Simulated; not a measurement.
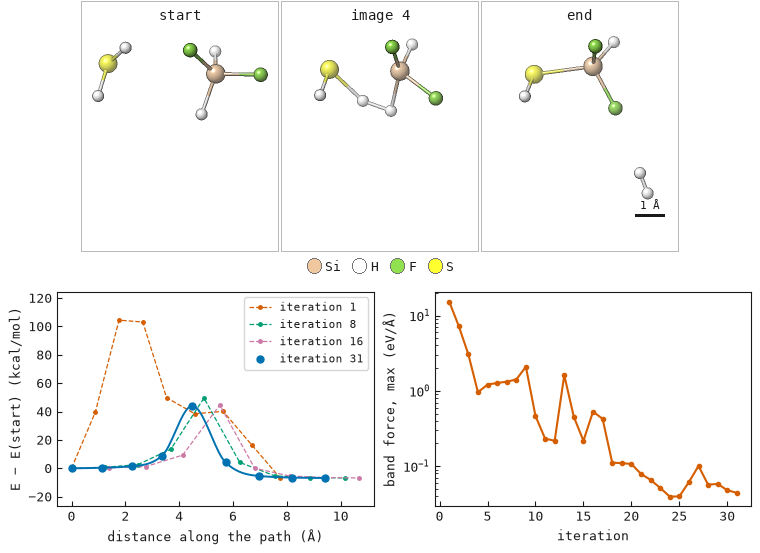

A nudged-elastic-band calculation for SiH4SF2, made up at the start of SiH$_{2}$F$_{2}$ and H2S. Images are numbered from 0 (start) to 8 (end). The plot follows the band through its iterations. A ball-and-stick model, seen face on.

Theory: RKS BLYP/cc-pVDZ. Set-up: 7 movable images; climbing image; force threshold 0.05 eV/Å; iteration limit 60; starting path through a guess of the saddle point.

**Judge this run.**

The result is final at these settings. The band converged in 31 iterations. The largest component of the band force went from 15 to 0.044 eV/Å. The climbing image converged on the top of the path. Its vibrational analysis gives one imaginary mode (1101i cm⁻¹), as a transition state must have. The first iteration put the highest image at 104.4 kcal/mol. The energy climbs by 44.0 kcal/mol to image 4 and then falls by 50.8 kcal/mol, so the end point sits at −6.8 kcal/mol.

Limits of the set-up: the start holds two separate molecules, 2.4 Å apart at their closest, whose relative position is a soft coordinate and is computed without a dispersion correction.

The run took 2.4 min on 2 threads of AMD EPYC 9R14 (Zen 4), with other jobs on the host, peak memory 0.14 GiB.
